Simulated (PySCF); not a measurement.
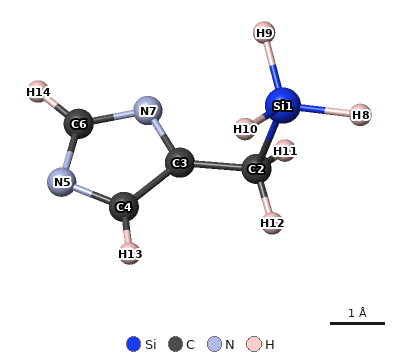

Starting structure of C₄H₇N₂Si (multiplicity 2). Style: ball-and-stick. Shown at a tilt.

The start comes from GFN2-xTB.

The calculation used PBE0-D3(BJ)/def2-SVP geometry optimisation, gas phase (PySCF 2.14.0, density-fitted response routines).

```xyz
14

Si   -2.0423   -0.5190    0.7225
C    -0.8531    0.3428   -0.5489
C     0.4925    0.1868   -0.0440
C     1.2610    1.1059    0.7729
N     2.4266    0.5698    1.0306
C     2.3722   -0.6516    0.4160
N     1.2462   -0.9134   -0.2259
H    -3.3887   -0.3098    0.1861
H    -1.6912   -1.9307    0.7950
H    -1.8886    0.1521    2.0128
H    -0.9774   -0.1700   -1.5002
H    -1.1306    1.3905   -0.6408
H     0.9775    2.0852    1.1067
H     3.1952   -1.3393    0.4549
```

Predict the outcome.

Over 5 geometry steps the energy falls by 0.111 eV. Largest force component: 0.88 eV/Å at the start, 0.02 eV/Å at the end. The largest move after the best rigid fit is that of H9, 0.11 Å. Largest moves by element: H 0.11 Å, C 0.07 Å, Si 0.06 Å, N 0.06 Å. Among the contacts that change: Si1–C2 1.942 → 1.911 Å, Si1–H10 1.463 → 1.493 Å, C6–N7 1.322 → 1.346 Å, C2–C3 1.446 → 1.469 Å. Among the angles between lasting bonds that change: Si1–C2–C3 107.1° → 111.1°, C2–Si1–H8 105.1° → 108.6°, H8–Si1–H9 112.2° → 110.1°.

Final geometry:

```xyz
14

Si   -2.0889   -0.4909    0.6935
C    -0.8521    0.3084   -0.5236
C     0.5293    0.1644   -0.0450
C     1.3031    1.1056    0.7855
N     2.4787    0.5896    1.0372
C     2.4286   -0.6245    0.3943
N     1.2853   -0.9096   -0.2566
H    -3.4732   -0.2880    0.1689
H    -1.7965   -1.9459    0.8189
H    -1.9656    0.1656    2.0292
H    -0.9768   -0.2143   -1.4851
H    -1.1353    1.3662   -0.6412
H     0.9865    2.0872    1.1487
H     3.2764   -1.3141    0.4132
```

After the run, drawn alike:

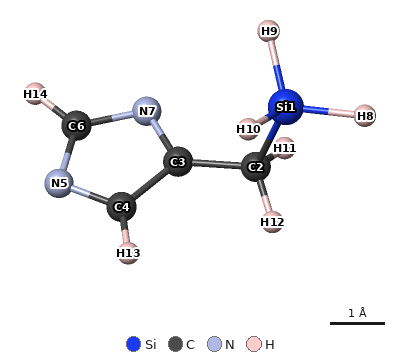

Run time: the PBE0-D3(BJ)/def2-SVP geometry optimisation behind this (14 atoms in its input) needed 2.1 min of wall time on one thread (processor not recorded).
